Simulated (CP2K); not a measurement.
# C3H3F3O (SMILES C=COC(F)(F)F): AM1

What is the vertical electron affinity of C3H3F3O at AM1? 

Program for the calculation: CP2K 2026.2.

2 further runs of the same task are left out: 2 that didn't finish.

## 1. The system as given

The species is C3H3F3O (10 atoms), meant as a singlet with charge 0. SMILES: `C=COC(F)(F)F`. Geometry: a rough force-field guess. This is one conformer, not always the lowest.

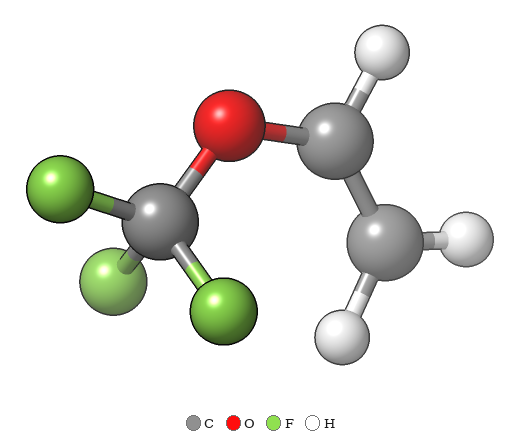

Viewed from a chosen angle; carbon grey, oxygen red, fluorine green, hydrogen white.

## 2. Energy and gradient at AM1

Contents of cp2k_ase.py:

```python
import numpy as np
from ase import Atoms
from ase.calculators.cp2k import CP2K

atoms = Atoms(['C', 'C', 'O', 'C', 'F', 'F', 'F', 'H', 'H', 'H'],
              positions=[(0.208000, -1.233600, 0.944700),
                         (1.003800, -0.450600, 0.210200),
                         (0.716900, 0.612100, -0.625400),
                         (-0.521500, 1.052600, -0.774600),
                         (-0.615700, 2.085300, -1.638400),
                         (-1.119800, 1.457400, 0.406300),
                         (-1.334200, 0.062200, -1.290100),
                         (0.575900, -1.988000, 1.535500),
                         (-0.908300, -1.008300, 0.994400),
                         (2.078100, -0.640200, 0.240400)])
atoms.set_cell([15.4, 16.1, 15.2])
atoms.center()
cp2k_input = """
&FORCE_EVAL
    METHOD QS
    &DFT
        &QS
            METHOD AM1
            EPS_DEFAULT 1.0E-10
            &SE
                &COULOMB
                    CUTOFF [angstrom] 50
                    RC_RANGE [angstrom] 0
                &END COULOMB
                &EXCHANGE
                    CUTOFF [angstrom] 50
                    RC_RANGE [angstrom] 0
                &END EXCHANGE
            &END SE
        &END QS
        &POISSON
            PERIODIC NONE
            POISSON_SOLVER ANALYTIC
        &END POISSON
        &SCF
            SCF_GUESS ATOMIC
            EPS_SCF 1.0E-06
            MAX_SCF 80
            &DIAGONALIZATION
                ALGORITHM STANDARD
            &END DIAGONALIZATION
            &MIXING
                METHOD DIRECT_P_MIXING
                ALPHA 0.4
            &END MIXING
        &END SCF
        &PRINT
            &MOMENTS
                PERIODIC F
                REFERENCE COM
                MAX_MOMENT 1
            &END MOMENTS
            &MO ON
                ENERGIES T
                OCCUPATION_NUMBERS T
                NDIGITS 6
                &EACH
                    QS_SCF 0
                &END EACH
                ADD_LAST NUMERIC
            &END MO
            &HIRSHFELD OFF
            &END HIRSHFELD
        &END PRINT
    &END DFT
    &SUBSYS
    &END SUBSYS
&END FORCE_EVAL
"""
calculator = CP2K(command="cp2k.psmp -s", label="job", inp=cp2k_input, basis_set=None, basis_set_file=None, potential_file=None, pseudo_potential=None, xc=None, cutoff=None, max_scf=None, charge=None, uks=False,
            force_eval_method=None, print_level="LOW", poisson_solver=None, stress_tensor=False)
atoms.calc = calculator
print("E / eV:", round(atoms.get_potential_energy(), 6))
forces = atoms.get_forces()
print(np.array2string(forces, precision=5, suppress_small=True))
print("largest force / (eV/A): %.4f" % np.linalg.norm(forces, axis=1).max())
```

Command:

```
OMP_NUM_THREADS=1 python cp2k_ase.py
```

The log of the run:

```text
E / eV: -2201.495196
[[-2.58277  3.09881 -1.68379]
 [ 0.09574 -1.10889  0.87803]
 [ 4.24447 -0.70151  0.16934]
 [-6.04303  0.42261  0.40672]
 [ 0.72391  0.2633  -0.12879]
 [ 0.62648 -0.25957 -0.82278]
 [ 0.2743   0.4221   0.2487 ]
 [ 0.90616 -2.08897  1.51405]
 [ 1.08699 -0.47677 -0.06069]
 [ 0.66776  0.42887 -0.52078]]
largest force / (eV/A): 6.0714
```

job.out:

```text
CP2K| version string:                                       CP2K version 2026.2
 CP2K| Input file name                                                   job.inp

[... 11 lines left out ...]
 GLOBAL| CPU model name           Intel(R) Xeon(R) Platinum 8259CL CPU @ 2.50GHz
[... 7 lines left out ...]
 *** WARNING in qs_kind_types.F:2264 :: Information provided in the input ***
[... 5 lines left out ...]
 *** WARNING in qs_kind_types.F:2264 :: Information provided in the input ***
[... 73 lines left out ...]
  *** SCF run converged in    16 steps ***
[... 9 lines left out ...]
  Heat of formation [kcal/mol]:                              -180.73832080199460
[... 13 lines left out ...]
 SE_DIPOLE| Moment [a.u.]          -0.50173419       0.54797940      -0.47341404
[... 1 line left out ...]
 SE_DIPOLE| Derivative [a.u.]       0.00000000       0.00000000       0.00000000
[... 27 lines left out ...]
 -------------------------------------------------------------------------------
```

Wall time 2.1 s (1 thread of Intel Xeon Platinum 8259CL at 2.50GHz (Skylake/Cascade Lake), shared host); peak memory 0.18 GiB.

## 3. The doublet anion, same level

Contents of calc.py:

```python
import numpy as np
from ase import Atoms
from ase.calculators.cp2k import CP2K

atoms = Atoms(['C', 'C', 'O', 'C', 'F', 'F', 'F', 'H', 'H', 'H'],
              positions=[(0.208000, -1.233600, 0.944700),
                         (1.003800, -0.450600, 0.210200),
                         (0.716900, 0.612100, -0.625400),
                         (-0.521500, 1.052600, -0.774600),
                         (-0.615700, 2.085300, -1.638400),
                         (-1.119800, 1.457400, 0.406300),
                         (-1.334200, 0.062200, -1.290100),
                         (0.575900, -1.988000, 1.535500),
                         (-0.908300, -1.008300, 0.994400),
                         (2.078100, -0.640200, 0.240400)])
atoms.set_cell([15.4, 16.1, 15.2])
atoms.center()
template = """
&FORCE_EVAL
   METHOD QUICKSTEP
   &DFT
      CHARGE -1
      MULTIPLICITY 2
      LSD T
      &QS
         METHOD AM1
         EPS_DEFAULT 1.0E-10
         &SE
            &COULOMB
               CUTOFF [angstrom] 50
               RC_RANGE [angstrom] 0
            &END COULOMB
            &EXCHANGE
               CUTOFF [angstrom] 50
               RC_RANGE [angstrom] 0
            &END EXCHANGE
         &END SE
      &END QS
      &POISSON
         PERIODIC NONE
         POISSON_SOLVER ANALYTIC
      &END POISSON
      &SCF
         SCF_GUESS ATOMIC
         EPS_SCF 1.0E-06
         MAX_SCF 100
         &DIAGONALIZATION
            ALGORITHM STANDARD
         &END DIAGONALIZATION
         &MIXING
            METHOD DIRECT_P_MIXING
            ALPHA 0.4
         &END MIXING
      &END SCF
      ! extra output
      &PRINT
         &MOMENTS
            PERIODIC F
            REFERENCE COM
            MAX_MOMENT 1
         &END MOMENTS
         &MO ON
            ENERGIES T
            OCCUPATION_NUMBERS T
            NDIGITS 6
            &EACH
               QS_SCF 0
            &END EACH
            ADD_LAST NUMERIC
         &END MO
         &HIRSHFELD OFF
         &END HIRSHFELD
      &END PRINT
   &END DFT
   &SUBSYS
   &END SUBSYS
&END FORCE_EVAL
"""
calculator = CP2K(command="cp2k.psmp -s", label="mol", inp=template, basis_set=None, basis_set_file=None, potential_file=None, pseudo_potential=None, xc=None, cutoff=None, max_scf=None, charge=None, uks=False,
            force_eval_method=None, print_level="LOW", poisson_solver=None, stress_tensor=False)
atoms.calc = calculator
print("E / eV:", round(atoms.get_potential_energy(), 6))
forces = atoms.get_forces()
print(np.array2string(forces, precision=5, suppress_small=True))
print("largest force / (eV/A): %.4f" % np.linalg.norm(forces, axis=1).max())
```

Command:

```
OMP_NUM_THREADS=1 python calc.py
```

The log of the run:

```text
E / eV: -2201.570693
[[-2.63199  2.25585 -1.04626]
 [ 1.67418 -0.28635 -0.15102]
 [ 2.95294 -2.01202  1.50015]
 [-3.43995  0.78904 -0.13512]
 [-0.63708  1.63474 -1.15466]
 [-0.20954 -0.00609 -0.53015]
 [-0.53448  0.32517  0.07095]
 [ 0.76873 -2.04125  1.54725]
 [ 1.27046 -0.452   -0.0994 ]
 [ 0.78674 -0.20709 -0.00174]]
largest force / (eV/A): 3.8754
```

mol.out:

```text
CP2K| version string:                                       CP2K version 2026.2
 CP2K| Input file name                                                   mol.inp

[... 11 lines left out ...]
 GLOBAL| CPU model name           Intel(R) Xeon(R) Platinum 8259CL CPU @ 2.50GHz
[... 7 lines left out ...]
 *** WARNING in qs_kind_types.F:2264 :: Information provided in the input ***
[... 5 lines left out ...]
 *** WARNING in qs_kind_types.F:2264 :: Information provided in the input ***
[... 99 lines left out ...]
  *** SCF run converged in    34 steps ***
[... 9 lines left out ...]
  Heat of formation [kcal/mol]:                              -182.47933503926146
[... 24 lines left out ...]
 SE_DIPOLE| Moment [a.u.]           0.37432720      -0.20926581       0.03939113
[... 1 line left out ...]
 SE_DIPOLE| Derivative [a.u.]       0.00000000       0.00000000       0.00000000
[... 27 lines left out ...]
 -------------------------------------------------------------------------------
```

It took 2.3 s on 1 thread of Intel Xeon Platinum 8259CL at 2.50GHz (Skylake/Cascade Lake), shared host; peak memory 0.19 GiB.

## 4. Outcome

At AM1:

| quantity | value |
| --- | --- |
| singlet C3H3F3O: total energy | -80.90346 Eh |
| singlet C3H3F3O: dipole moment | 2.24 D |
| singlet C3H3F3O: HOMO energy | -10.62 eV |
| singlet C3H3F3O: heat of formation | -180.7 kcal/mol |
| doublet anion: total energy | -80.90624 Eh |
| doublet anion: HOMO energy (highest over α and β) | -0.90 eV |
| doublet anion: heat of formation | -182.5 kcal/mol |
| vertical electron affinity (to the doublet anion) | 0.075 eV |

**Reading.** At fixed nuclei the extra electron is bound by 0.08 eV (1.7 kcal/mol). A minimal valence basis can't be trusted even for the sign of an electron affinity.
